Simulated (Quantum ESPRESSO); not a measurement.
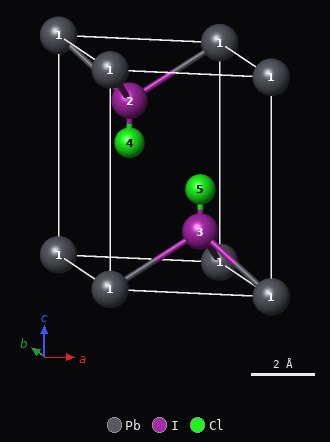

The input geometry (ball-and-stick view of the cell of the calculation, seen slightly off an axis; atoms are numbered from 1 in the order of the input). An atom can appear more than once, as a periodic image.

**Relaxation of cell and atoms, with input and output: PbI2Cl2**

The run: relaxation of cell and atoms of PbI2Cl2 (P-3m1, 5 atoms in the cell). Method and program: Kohn-Sham DFT of a periodic cell, BLYP, GBRV 1.5 PBEsol (Quantum ESPRESSO 7.5).

The structure was made by swapping elements on the sites of another compound; it need not be a known phase. The run did not end well.

**The input**
```
&CONTROL
  calculation = 'vc-relax'
  prefix = 'pwscf'
  outdir = './tmp'
  pseudo_dir = './pseudo'
  tprnfor = .true.
  tstress = .true.
  disk_io = 'low'
  nstep = 40
  forc_conv_thr = 0.0004
  etot_conv_thr = 1d-05
/
&SYSTEM
  ibrav = 0
  nat = 5
  ntyp = 3
  ecutwfc = 45
  ecutrho = 360
  nbnd = 30
  input_dft = 'blyp'
  occupations = 'smearing'
  smearing = 'mp'
  degauss = 0.01469973
/
&ELECTRONS
  conv_thr = 1d-09
  electron_maxstep = 120
  mixing_beta = 0.5
/
&IONS
  ion_dynamics = 'bfgs'
/
&CELL
  cell_dynamics = 'bfgs'
  press = 0
  press_conv_thr = 0.3
/
ATOMIC_SPECIES
Pb   207.2000 pb_pbesol_v1.uspp.F.UPF
I    126.9045 i_pbesol_v1.uspp.F.UPF
Cl    35.4500 cl_pbesol_v1.4.uspp.F.UPF
CELL_PARAMETERS angstrom
   5.2379605500    0.0000000000    0.0000000000
  -2.6189802700    4.5362069000    0.0000000000
   0.0000000000    0.0000000000    7.1673469100
ATOMIC_POSITIONS crystal
Pb     0.0000000000    0.0000000000    0.0000000000
I      0.3333333300    0.6666666700    0.7663000200
I      0.6666666700    0.3333333300    0.2336999800
Cl     0.3333333300    0.6666666700    0.5744000100
Cl     0.6666666700    0.3333333300    0.4255999900
K_POINTS automatic
4 4 3 0 0 0
```

Launch command:
```bash
OMP_NUM_THREADS=1 pw.x -in pw.in > pw.out
```

**Log**
```
This program is part of the open-source Quantum ESPRESSO suite
     for quantum simulation of materials; please cite
         "P. Giannozzi et al., J. Phys.:Condens. Matter 21 395502 (2009);
         "P. Giannozzi et al., J. Phys.:Condens. Matter 29 465901 (2017);
         "P. Giannozzi et al., J. Chem. Phys. 152 154105 (2020);
          URL
     in publications or presentations arising from this work. More details at

     IMPORTANT: XC functional enforced from input :
     Exchange-correlation= BLYP
                           (   1   3   1   3   0   0   0)
     Any further DFT definition will be discarded
     Please, verify this is what you really want

     Message from routine setup:
     using ibrav=0 with symmetry is DISCOURAGED, use correct ibrav instead

     G-vector sticks info
     --------------------
     sticks:   dense  smooth     PW     G-vecs:    dense   smooth      PW
     Sum        2419    1213    349               132519    46917    6943

     Using Slab Decomposition

     bravais-lattice index     =            0
     lattice parameter (alat)  =       9.8983  a.u.
     unit-cell volume          =    1149.2383 (a.u.)^3
     number of atoms/cell      =            5
     number of atomic types    =            3
     number of electrons       =        42.00
     number of Kohn-Sham states=           30
     kinetic-energy cutoff     =      45.0000  Ry
     charge density cutoff     =     360.0000  Ry
     scf convergence threshold =      1.0E-09
     mixing beta               =       0.5000
     number of iterations used =            8  plain     mixing
     energy convergence thresh.=      1.0E-05
     force convergence thresh. =      4.0E-04
     press convergence thresh. =      3.0E-01
     Exchange-correlation= BLYP
                           (   1   3   1   3   0   0   0)
     nstep                     =           40

     celldm(1)=   9.898311  celldm(2)=   0.000000  celldm(3)=   0.000000
     celldm(4)=   0.000000  celldm(5)=   0.000000  celldm(6)=   0.000000

     crystal axes: (cart. coord. in units of alat)
               a(1) = (   1.000000   0.000000   0.000000 )
               a(2) = (  -0.500000   0.866025   0.000000 )
               a(3) = (   0.000000   0.000000   1.368347 )

     reciprocal axes: (cart. coord. in units 2 pi/alat)
               b(1) = (  1.000000  0.577350 -0.000000 )
               b(2) = (  0.000000  1.154701  0.000000 )
               b(3) = (  0.000000 -0.000000  0.730809 )

     PseudoPot. # 1 for Pb read from file:
     pb_pbesol_v1.uspp.F.UPF
     Pseudo is Ultrasoft + core correction, Zval = 14.0
     Generated by new atomic code, or converted to UPF format
     Using radial grid of  899 points,  6 beta functions with:
                l(1) =   0
                l(2) =   0
                l(3) =   1
                l(4) =   1
                l(5) =   2
                l(6) =   2
     Q(r) pseudized with  6 coefficients,  rinner =    1.000   1.000   1.000
                                                       1.000   1.000

     PseudoPot. # 2 for I  read from file:
     i_pbesol_v1.uspp.F.UPF
     Pseudo is Ultrasoft + core correction, Zval =  7.0
     Generated by new atomic code, or converted to UPF format
     Using radial grid of  893 points,  6 beta functions with:
                l(1) =   0
                l(2) =   0
                l(3) =   1
                l(4) =   1
                l(5) =   2
                l(6) =   2
     Q(r) pseudized with  8 coefficients,  rinner =    1.500   1.500   1.500
                                                       1.500   1.500

     PseudoPot. # 3 for Cl read from file:
     cl_pbesol_v1.4.uspp.F.UPF
     Pseudo is Ultrasoft + core correction, Zval =  7.0
     Generated by new atomic code, or converted to UPF format
     Using radial grid of  909 points,  6 beta functions with:
                l(1) =   0
                l(2) =   0
                l(3) =   1
                l(4) =   1
                l(5) =   2
                l(6) =   2
     Q(r) pseudized with  8 coefficients,  rinner =    1.300   1.300   1.300
                                                       1.300   1.300

     atomic species   valence    mass     pseudopotential
     Pb               14.00   207.20000     Pb( 1.00)
     I                 7.00   126.90450     I ( 1.00)
     Cl                7.00    35.45000     Cl( 1.00)

     12 Sym. Ops., with inversion, found

   Cartesian axes

     site n.     atom                  positions (alat units)
         1        Pb     tau(   1) = (   0.0000000   0.0000000   0.0000000  )
         2        I      tau(   2) = (  -0.0000000   0.5773503   1.0485642  )
         3        I      tau(   3) = (   0.5000000   0.2886751   0.3197826  )
         4        Cl     tau(   4) = (  -0.0000000   0.5773503   0.7859785  )
         5        Cl     tau(   5) = (   0.5000000   0.2886751   0.5823684  )

     number of k points=     9  Methfessel-Paxton smearing, width (Ry)=  0.0147
                       cart. coord. in units 2pi/alat
        k(    1) = (   0.0000000   0.0000000   0.0000000), wk =   0.0416667
        k(    2) = (   0.0000000   0.0000000   0.2436029), wk =   0.0833333
        k(    3) = (   0.0000000   0.2886751   0.0000000), wk =   0.2500000
        k(    4) = (   0.0000000   0.2886751   0.2436029), wk =   0.2500000
        k(    5) = (   0.0000000  -0.5773503   0.0000000), wk =   0.1250000
        k(    6) = (   0.0000000  -0.5773503   0.2436029), wk =   0.2500000
        k(    7) = (   0.2500000   0.4330127   0.0000000), wk =   0.2500000
        k(    8) = (   0.2500000   0.4330127   0.2436029), wk =   0.5000000
        k(    9) = (   0.0000000   0.2886751  -0.2436029), wk =   0.2500000

     Dense  grid:   132519 G-vectors     FFT dimensions: (  60,  60,  81)

     Smooth grid:    46917 G-vectors     FFT dimensions: (  45,  45,  60)

     Check: negative core charge=   -0.000001

     Initial potential from superposition of free atoms

     starting charge      41.9977, renormalised to      42.0000

     negative rho (up, down):  3.535E-02 0.000E+00
     Starting wfcs are   25 randomized atomic wfcs +    5 random wfcs

     Self-consistent Calculation

     iteration #  1     ecut=    45.00 Ry     beta= 0.50
     Davidson diagonalization with overlap
     ethr =  1.00E-02,  avg # of iterations =  7.4

     negative rho (up, down):  4.076E-02 0.000E+00

     total energy              =    -355.18278917 Ry
     estimated scf accuracy    <       0.53322158 Ry

     iteration #  2     ecut=    45.00 Ry     beta= 0.50
     Davidson diagonalization with overlap
     ethr =  1.27E-03,  avg # of iterations =  2.8

     negative rho (up, down):  4.105E-02 0.000E+00

     total energy              =    -355.24237613 Ry
     estimated scf accuracy    <       0.12684626 Ry

     iteration #  3     ecut=    45.00 Ry     beta= 0.50
     Davidson diagonalization with overlap
     ethr =  3.02E-04,  avg # of iterations =  3.1

     negative rho (up, down):  4.175E-02 0.000E+00

     total energy              =    -355.27044406 Ry
     estimated scf accuracy    <       0.05684506 Ry

     iteration #  4     ecut=    45.00 Ry     beta= 0.50
     Davidson diagonalization with overlap
     ethr =  1.35E-04,  avg # of iterations =  2.9

     negative rho (up, down):  4.184E-02 0.000E+00

     total energy              =    -355.28044373 Ry
     estimated scf accuracy    <       0.00189607 Ry

     iteration #  5     ecut=    45.00 Ry     beta= 0.50
     Davidson diagonalization with overlap
     ethr =  4.51E-06,  avg # of iterations =  8.1

     negative rho (up, down):  4.136E-02 0.000E+00

     total energy              =    -355.28139538 Ry
     estimated scf accuracy    <       0.00024889 Ry

     iteration #  6     ecut=    45.00 Ry     beta= 0.50
     Davidson diagonalization with overlap
     ethr =  5.93E-07,  avg # of iterations =  2.0

     negative rho (up, down):  4.099E-02 0.000E+00

     total energy              =    -355.28142671 Ry
     estimated scf accuracy    <       0.00001995 Ry

     iteration #  7     ecut=    45.00 Ry     beta= 0.50
     Davidson diagonalization with overlap
     ethr =  4.75E-08,  avg # of iterations =  5.2

     negative rho (up, down):  4.085E-02 0.000E+00

     total energy              =    -355.28143549 Ry
     estimated scf accuracy    <       0.00000256 Ry

     iteration #  8     ecut=    45.00 Ry     beta= 0.50
     Davidson diagonalization with overlap
     ethr =  6.10E-09,  avg # of iterations =  4.9

     negative rho (up, down):  4.083E-02 0.000E+00

     total energy              =    -355.28143686 Ry
     estimated scf accuracy    <       0.00000017 Ry

     iteration #  9     ecut=    45.00 Ry     beta= 0.50
     Davidson diagonalization with overlap
     ethr =  4.12E-10,  avg # of iterations =  8.3

     negative rho (up, down):  4.081E-02 0.000E+00

     total energy              =    -355.28143704 Ry
     estimated scf accuracy    <       0.00000001 Ry

     iteration # 10     ecut=    45.00 Ry     beta= 0.50
     Davidson diagonalization with overlap
     ethr =  2.88E-11,  avg # of iterations =  5.3

     negative rho (up, down):  4.081E-02 0.000E+00

     total energy              =    -355.28143706 Ry
     estimated scf accuracy    <          2.5E-09 Ry

[... 216 further cycles ...]
     iteration #  5     ecut=    45.00 Ry     beta= 0.50
     Davidson diagonalization with overlap
     ethr =  8.32E-08,  avg # of iterations =  1.8

     negative rho (up, down):  4.346E-02 0.000E+00

     total energy              =    -361.02840797 Ry
     estimated scf accuracy    <       0.00000436 Ry

     iteration #  6     ecut=    45.00 Ry     beta= 0.50
     Davidson diagonalization with overlap
     ethr =  1.04E-08,  avg # of iterations =  1.6

     negative rho (up, down):  4.347E-02 0.000E+00

     total energy              =    -361.02840864 Ry
     estimated scf accuracy    <       0.00000022 Ry

     iteration #  7     ecut=    45.00 Ry     beta= 0.50
     Davidson diagonalization with overlap
     ethr =  5.26E-10,  avg # of iterations =  4.1

     negative rho (up, down):  4.347E-02 0.000E+00

     total energy              =    -361.02840883 Ry
     estimated scf accuracy    <       0.00000002 Ry

     iteration #  8     ecut=    45.00 Ry     beta= 0.50
     Davidson diagonalization with overlap
     ethr =  4.00E-11,  avg # of iterations =  4.4

     negative rho (up, down):  4.347E-02 0.000E+00

     total energy              =    -361.02840886 Ry
     estimated scf accuracy    <          8.6E-10 Ry

     iteration #  9     ecut=    45.00 Ry     beta= 0.50
     Davidson diagonalization with overlap
     ethr =  2.05E-12,  avg # of iterations =  3.9

     negative rho (up, down):  4.347E-02 0.000E+00

     total energy              =    -361.02840887 Ry
     estimated scf accuracy    <          1.6E-10 Ry

     iteration # 10     ecut=    45.00 Ry     beta= 0.50
     Davidson diagonalization with overlap
     ethr =  3.91E-13,  avg # of iterations =  3.8

     negative rho (up, down):  4.347E-02 0.000E+00

     End of self-consistent calculation

          k = 0.0000 0.0000 0.0000 (  5885 PWs)   bands (ev):

   -14.8027 -14.8027 -14.7876 -14.7606 -14.7606 -11.7630 -11.4591 -10.5105
    -9.9791  -5.6625  -1.2711  -1.2071  -0.1820  -0.1820  -0.0626  -0.0626
     1.2439   1.2439   1.7027   1.7027   2.4227   2.9651   3.4138   4.3253
     4.3253   7.5908   8.6399   8.8373   8.8373   8.8750

          k = 0.0000 0.0000 0.1601 (  5855 PWs)   bands (ev):

   -14.8024 -14.8024 -14.7839 -14.7605 -14.7605 -11.7109 -11.5464 -10.3714
   -10.0876  -5.6412  -1.5539  -0.9291  -0.2109  -0.2109  -0.0223  -0.0223
     1.1942   1.1942   1.7467   1.7467   2.5204   2.8672   3.4009   4.3172
     4.3172   7.5787   8.6902   8.7056   8.8634   8.8634

          k =-0.0000 0.3183 0.0000 (  5872 PWs)   bands (ev):

   -14.8183 -14.8033 -14.7837 -14.7621 -14.7539 -11.6800 -11.4474 -10.3526
    -9.9530  -5.8812  -1.7602  -1.2973  -0.8406  -0.6217  -0.0284   0.0135
     0.9895   1.0228   1.6068   1.8159   2.1344   2.9420   4.2142   4.7533
     5.0462   7.6318   8.6366   8.6679   8.8252   9.5247

          k =-0.0000 0.3183 0.1601 (  5875 PWs)   bands (ev):

   -14.8181 -14.8031 -14.7796 -14.7620 -14.7539 -11.6402 -11.5058 -10.2542
   -10.0352  -5.8711  -1.7213  -1.3874  -0.8797  -0.6138  -0.0120   0.0746
     1.0198   1.0706   1.5975   1.7814   2.1835   2.8178   4.1975   4.7583
     5.1052   7.6357   8.6097   8.6991   8.8607   9.4714

          k = 0.0000-0.6366-0.0000 (  5872 PWs)   bands (ev):

   -14.8342 -14.8038 -14.7804 -14.7622 -14.7471 -11.5715 -11.4646 -10.1219
    -9.9722  -6.1499  -2.1420  -1.3234  -1.2853  -0.9041  -0.1155  -0.0331
     0.8827   0.9804   1.1290   1.8625   2.1158   2.8909   4.5230   5.0498
     5.7366   7.2398   8.6595   9.6808   9.8135  10.0837

          k = 0.0000-0.6366 0.1601 (  5842 PWs)   bands (ev):

   -14.8337 -14.8038 -14.7758 -14.7616 -14.7471 -11.5512 -11.4870 -10.0853
   -10.0046  -6.1499  -2.0678  -1.4147  -1.3505  -0.8886  -0.1054  -0.0307
     0.8891   1.0393   1.3637   1.7422   2.0411   2.7697   4.5187   5.0822
     5.7881   7.2990   8.7305   9.6014   9.8260  10.1232

          k = 0.2756 0.4774 0.0000 (  5849 PWs)   bands (ev):

   -14.8261 -14.8111 -14.7796 -14.7603 -14.7516 -11.5714 -11.4649 -10.1339
    -9.9595  -6.1403  -1.9656  -1.7364  -1.1709  -0.5901  -0.5700   0.0289
     0.8966   0.9543   1.2973   1.6975   2.3939   2.8034   4.8876   5.2800
     5.4002   8.0229   8.2664   8.6537   9.3010   9.7807

          k = 0.2756 0.4774 0.1601 (  5847 PWs)   bands (ev):

   -14.8256 -14.8109 -14.7748 -14.7602 -14.7516 -11.5519 -11.4868 -10.0950
    -9.9944  -6.1391  -1.9014  -1.7247  -1.2622  -0.6689  -0.6618   0.2108
     0.8663   1.1038   1.2837   1.8037   2.3097   2.6036   4.8934   5.2933
     5.4623   8.0772   8.2974   8.7202   9.1952   9.7667

          k =-0.0000 0.3183-0.1601 (  5875 PWs)   bands (ev):

   -14.8181 -14.8031 -14.7796 -14.7620 -14.7539 -11.6394 -11.5066 -10.2585
   -10.0306  -5.8725  -1.6519  -1.5037  -0.8145  -0.5997  -0.0546   0.0878
     1.0634   1.1737   1.3812   1.6954   2.4113   2.7234   4.2299   4.7752
     5.0845   7.6860   8.6274   8.6943   8.7253   9.5632

     the Fermi energy is     2.5241 ev

!    total energy              =    -361.02840887 Ry
     estimated scf accuracy    <          3.3E-11 Ry
     smearing contrib. (-TS)   =       0.00067307 Ry
     internal energy E=F+TS    =    -361.02908195 Ry

     The total energy is F=E-TS. E is the sum of the following terms:
     one-electron contribution =    -111.92997991 Ry
     hartree contribution      =      73.29906596 Ry
     xc contribution           =    -177.70244585 Ry
     ewald contribution        =    -144.69572215 Ry

     convergence has been achieved in  10 iterations

     negative rho (up, down):  4.347E-02 0.000E+00

     Forces acting on atoms (cartesian axes, Ry/au):

     atom    1 type  1   force =     0.00000000    0.00000000    0.00000000
     atom    2 type  2   force =     0.00000000   -0.00000000   -0.00698061
     atom    3 type  2   force =     0.00000000    0.00000000    0.00698061
     atom    4 type  3   force =     0.00000000   -0.00000000   -0.00243498
     atom    5 type  3   force =     0.00000000   -0.00000000    0.00243498

     Total force =     0.010455     Total SCF correction =     0.000017

     Computing stress (Cartesian axis) and pressure

     negative rho (up, down):  4.347E-02 0.000E+00
          total   stress  (Ry/bohr**3)                   (kbar)     P=       14.51
   0.00009126  -0.00000000   0.00000000           13.43       -0.00        0.00
  -0.00000000   0.00009126   0.00000000           -0.00       13.43        0.00
   0.00000000   0.00000000   0.00011341            0.00        0.00       16.68

     Energy error            =      5.0E-03 Ry
     Gradient error          =      7.0E-03 Ry/Bohr
     Cell gradient error     =      1.7E+01 kbar

     number of scf cycles    =  26
     number of bfgs steps    =  25

     enthalpy           old  =    -361.0233712259 Ry
     enthalpy           new  =    -361.0284088721 Ry

     CASE: enthalpy          _new < enthalpy          _old

     new trust radius        =       0.1566476568 bohr
     new conv_thr            =       0.0000000002 Ry

     new unit-cell volume =   1512.89988 a.u.^3 (   224.18863 Ang^3 )
     density =      3.93979 g/cm^3

CELL_PARAMETERS (angstrom)
   4.848808917   0.000000000  -0.000000000
  -2.424404454   4.199191700   0.000000000
  -0.000000000  -0.000000000  11.010646404

ATOMIC_POSITIONS (crystal)
Pb               0.0000000000        0.0000000000       -0.0000000000
I                0.3333333300        0.6666666700        0.8290723061
I                0.6666666700        0.3333333300        0.1709276939
Cl               0.3333333300        0.6666666700        0.5878948216
Cl               0.6666666700        0.3333333300        0.4121051784

     NEW-OLD atomic charge density approx. for the potential
     New effective cutoffs (rho, wfc):  419.52   52.48

     Check: negative core charge=   -0.000002

     negative rho (up, down):  4.497E-02 0.000E+00

     Self-consistent Calculation

     iteration #  1     ecut=    45.00 Ry     beta= 0.50
     Davidson diagonalization with overlap
     ethr =  1.00E-06,  avg # of iterations =  8.1

     negative rho (up, down):  4.497E-02 0.000E+00

     total energy              =    -361.03103316 Ry
     estimated scf accuracy    <       0.00342037 Ry

     iteration #  2     ecut=    45.00 Ry     beta= 0.50
     Davidson diagonalization with overlap
     ethr =  8.14E-06,  avg # of iterations =  3.2

     negative rho (up, down):  4.497E-02 0.000E+00

     total energy              =    -361.03098813 Ry
     estimated scf accuracy    <       0.00998223 Ry

     iteration #  3     ecut=    45.00 Ry     beta= 0.50
     Davidson diagonalization with overlap
     ethr =  8.14E-06,  avg # of iterations =  2.2

     negative rho (up, down):  4.498E-02 0.000E+00

     total energy              =    -361.03261721 Ry
     estimated scf accuracy    <       0.00036418 Ry

     iteration #  4     ecut=    45.00 Ry     beta= 0.50
     Davidson diagonalization with overlap
```

**What the run reported**

- outcome: stopped at the time limit
- space group (tolerance 0.01 Å): P-3m1 (164)
- hardware: 1 thread of Intel Xeon (Sapphire Rapids), 16 GiB of memory available, shared host
- wall time: 25 min
- peak memory: 0.54 GiB

**Diagnosis**

The run was cut off by its time limit, so the output is incomplete. Further notes kept with the run: potentials made for another functional. Notes on the run: negative rho. Points of doubt noted for this run: potentials made for another functional.
